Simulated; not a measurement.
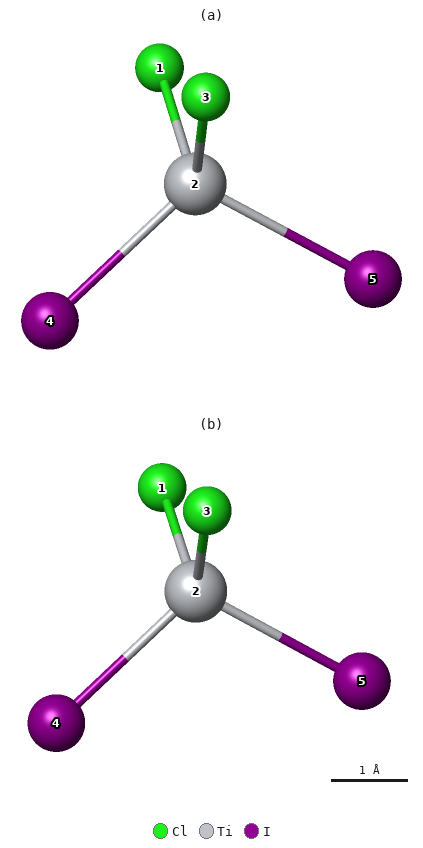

The structure of TiI₂Cl₂ (coarse preliminary run) before (top) and after (bottom) a relaxation, at one scale.

A ball-and-stick model, seen at a tilt.

The start comes from a force field.

All numbers below come from RKS PBE-D4/def2-SVP. (force threshold 0.03 eV/Å; at most 200 steps)

> Summarise the run.

Cl1 moves most after the best rigid fit: 0.18 Å. By element the largest moves are Cl 0.18 Å, I 0.17 Å, Ti 0.03 Å. Some distances before and after: Cl1–Ti2 2.342 → 2.170 Å, Ti2–I5 2.717 → 2.551 Å, Ti2–Cl3 2.313 → 2.170 Å, Ti2–I4 2.657 → 2.551 Å. Among the angles between lasting bonds that change: Cl1–Ti2–Cl3 108.2° → 110.4°. The energy falls by 12.5 kcal/mol in 3 geometry steps. The largest force component goes from 1.9 to 0.0086 eV/Å. The run took 8 s on 4 threads of Intel Xeon Platinum 8259CL @ 2.50GHz, on a shared host.
